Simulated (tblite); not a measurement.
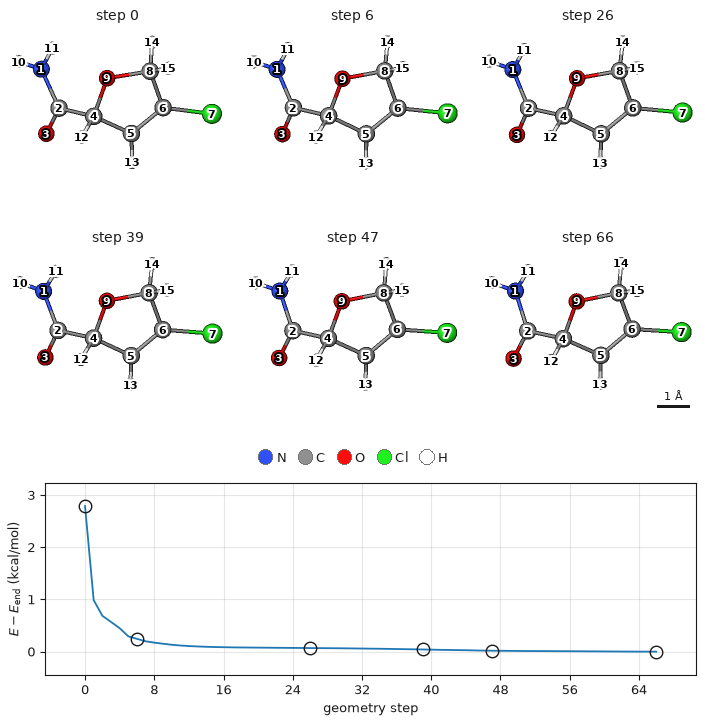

Frames of a relaxation of C5H6ClNO2, marked on the history of the run. Style: ball-and-stick. Shown at a tilt.

All numbers below come from GFN2-xTB geometry optimisation, gas phase (tblite 0.8.0). 

**Describe the path.**

After 66 geometry steps the energy has fallen by 2.79 kcal/mol. The atom that moves furthest after the best rigid fit is O3 (0.21 Å). By element the largest moves are O 0.21 Å, H 0.21 Å, N 0.15 Å, Cl 0.13 Å, C 0.06 Å. Some distances before and after: N1–C2 1.379 → 1.342 Å, C4–O9 1.460 → 1.426 Å, C8–O9 1.444 → 1.417 Å, C4–C5 1.478 → 1.497 Å. Bond angles that change, for instance: N1–C2–O3 120.7° → 125.0°, C6–C5–H13 126.0° → 129.2°, O3–C2–C4 124.4° → 121.8°. The run took 1.6 s on 1 thread of Intel(R) Xeon(R) Processor @ 2.50GHz, on a shared host. From step 0 to 6: O3 moves most (0.05 Å), energy −2.54 kcal/mol. From step 6 to 26: H11 moves most (0.06 Å), energy −0.18 kcal/mol. From step 26 to 39: O3 moves most (0.07 Å), energy −0.03 kcal/mol. From step 39 to 47: O3 moves most (0.07 Å), energy −0.02 kcal/mol. From step 47 to 66: H10 moves most (0.05 Å), energy −0.02 kcal/mol.
